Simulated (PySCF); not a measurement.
## Electronic structure of C10H10F4N2Ti (trans-Ti(py)2F4) in real space

Input file:

```
{"job": {"kind": "uv", "xc": "CAM-B3LYP", "basis": "def2-SVPD", "ip": false, "nstates": 15}, "charge": 0, "multiplicity": 1}
Ti    -0.014869    -0.013321    -0.000485
N     -0.010174    -0.024071     2.232499
C      0.543722     0.988126     2.910744
C      0.564734     1.019217     4.300086
C     -0.007601    -0.036460     5.004471
C     -0.581188    -1.085859     4.291675
C     -0.562866    -1.042218     2.902621
H      0.973733     1.780482     2.294727
H      1.025528     1.864185     4.814466
H     -0.006652    -0.041318     6.097261
H     -1.041081    -1.935332     4.799333
H     -0.994262    -1.828991     2.280408
N     -0.007682     0.008830    -2.231101
C     -1.023171     0.564637    -2.902863
C     -1.052625     0.604921    -4.291809
C      0.008907     0.051546    -5.002593
C      1.061962    -0.523684    -4.296484
C      1.016017    -0.526182    -2.907452
H     -1.818947     0.981093    -2.281897
H     -1.900571     1.066124    -4.800841
H      0.015615     0.068601    -6.095239
H      1.916152    -0.968775    -4.809417
H      1.804664    -0.960941    -2.289997
F      1.538364    -0.880783    -0.261801
F     -1.570339     0.853000    -0.254583
F      0.851779     1.539704     0.264978
F     -0.881728    -1.568128     0.253735
```

Launched as:

```sh
OMP_NUM_THREADS=2 python probes_run.py task.json out
```

Geometry: PBE0-D3(BJ)/def2-SVP.

All numbers below come from CAM-B3LYP/def2-SVPD, SCF density, gas phase in PySCF.

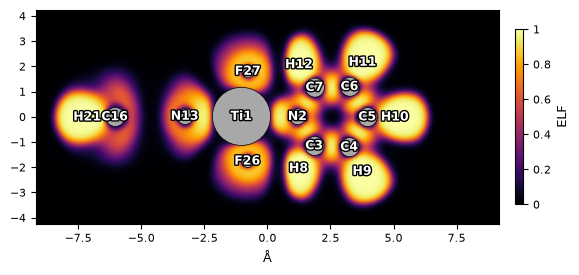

Figure 1. Electron localisation function on the plane of atoms N13, Ti1 and F26. Grey discs cover the atomic cores.

**What does the map show?**

- The plane passes through Ti, N, C, H and F nuclei.
- C–N (1.34 Å): the ELF peaks at about 0.90 between the atoms; localised, covalent bonding.
- C–C (1.39 Å): the ELF peaks at about 0.95 between the atoms; localised, covalent bonding.
- Ti–F (1.80 Å): the ELF peaks at about 0.85 in the valence shell of F, 0.5 Å from its nucleus, and drops to about 0.20 between the two atoms.
- Ti–N (2.23 Å): the ELF peaks at about 0.95 in the valence shell of N, 0.7 Å from its nucleus, and is about 0.25 at the midpoint.
- C–H (1.09 Å): the ELF climbs to about 1 towards the hydrogen, as it does in any bond to H (a covalent bond by its length).

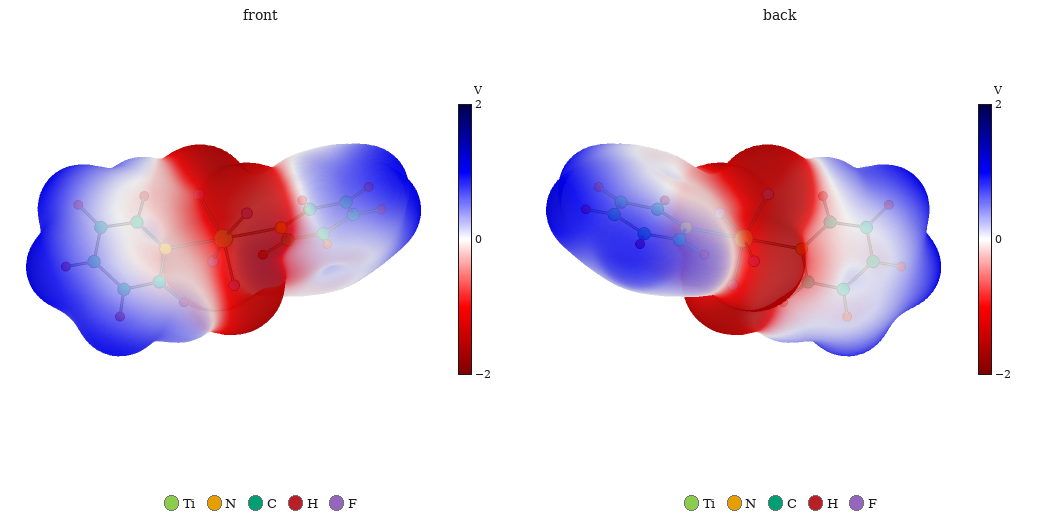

Figure 2. The electrostatic potential painted on the density surface at 0.001 e/bohr³, seen from the front and from behind; the colour scale runs from red (negative) to blue (positive).

**Which sites attract a positive test charge, and which a negative one?**

A positive charge is drawn to the negative regions and a negative charge to the positive ones. The most negative region (about −1.7 V) lies over F24, F25, F26 and F27, the most positive (about +1.1 V) over H10 and H21.

The TDDFT CAM-B3LYP/def2-SVPD run behind this (27 atoms in its input) took 6.5 min (wall time) on 2 threads of Intel Xeon Platinum 8488C, with a peak memory of 4.5 GiB. The host was shared with other jobs, which can slow a run.
